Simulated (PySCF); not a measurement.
# Run report: CHN, geometry relaxation

CHN (hydrogen cyanide), computed with PBE0-D3(BJ)/def2-SVP geometry optimisation, gas phase (PySCF 2.14.0).

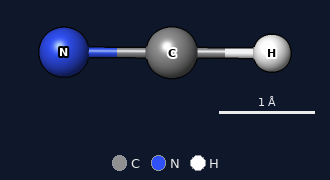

Figure 1. The structure as given in the input (ball-and-stick view, seen on its broad side).

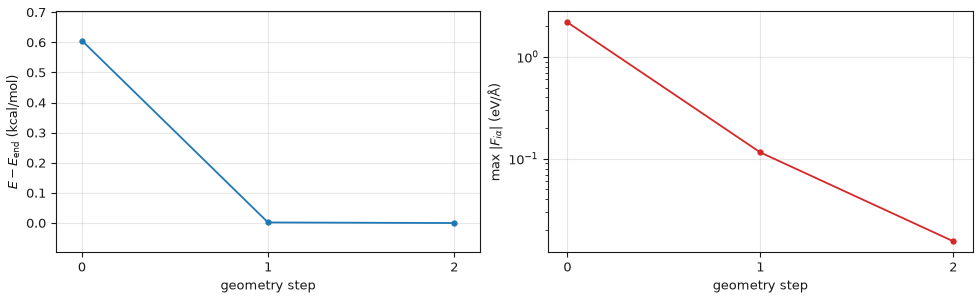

Figure 2. Progress of the relaxation, step by step (steps are counted from 0).

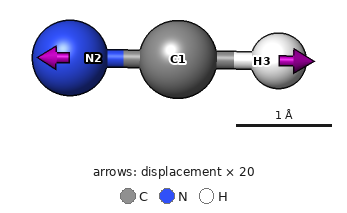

Figure 3. The starting structure with the displacements as pink arrows, magnified 20 times (ball-and-stick view, seen at a tilt). The two geometries are laid on each other by the best rigid fit. The largest move after the best rigid fit is that of H3, 0.019 Å. By element the largest moves are H 0.019 Å, N 0.018 Å, C 0.002 Å. Among the contacts that change: C1–H3 1.058 → 1.079 Å, C1–N2 1.138 → 1.154 Å. The energy falls by 0.61 kcal/mol in 2 geometry steps. The largest force component goes from 2.2 to 0.015 eV/Å. (Atoms are counted from 1 in the order of the input.)

The input that produced these results follows, with the program's output.

Input file:
```
{"job": {"xc": "PBE0", "basis": "def2-SVP", "d3": "d3bj", "grid": 1, "kind": "geom"}, "charge": 0, "multiplicity": 1}
C     -0.018772    -0.002262    -0.008037
N      1.118531     0.022113    -0.021687
H     -1.076797    -0.024927     0.004618
```

The first line tells a small driver script what to run in PySCF; the rest is the geometry in Å.

Launch command:
```bash
OMP_NUM_THREADS=1 python <driver script> task.json out
```

Output:
```
step   0  E = -93.23654103  max force = 0.042475
step   1  E = -93.23750402  max force = 0.002247
step   2  E = -93.23750704  max force = 0.000301
optimisation converged
```

Trajectory as extended XYZ (Å, eV, eV/Å), 3 frames, from step=0 to step=2:
```
3
Properties=species:S:1:pos:R:3:forces:R:3 step=0 energy=-2537.09551
C    -0.0188   -0.0023   -0.0080   -1.3201  -0.0288   0.0160
N     1.1185    0.0221   -0.0217    2.1842   0.0474  -0.0265
H    -1.0768   -0.0249    0.0046   -0.8641  -0.0187   0.0105
3
Properties=species:S:1:pos:R:3:forces:R:3 step=1 energy=-2537.12171
C    -0.0164   -0.0022   -0.0081   -0.1155  -0.0029   0.0016
N     1.1367    0.0228   -0.0221    0.0338   0.0013  -0.0007
H    -1.0977   -0.0256    0.0050    0.0817   0.0016  -0.0009
3
Properties=species:S:1:pos:R:3:forces:R:3 step=2 energy=-2537.12180
C    -0.0173   -0.0022   -0.0080    0.0155   0.0000   0.0000
N     1.1362    0.0231   -0.0222   -0.0115   0.0002  -0.0002
H    -1.0963   -0.0259    0.0052   -0.0040  -0.0003   0.0002
```

Summary:

```csv
quantity,value
outcome,converged
total energy,−93.237507 hartree
dipole moment,2.90 D
point group,Cinfv
hardware,"1 CPU thread, shared host"
wall time,0.96 s
peak memory,0.25 GiB
```

Hardware used: one thread of Intel Xeon at 2.8 GHz. The machine was shared with other jobs.
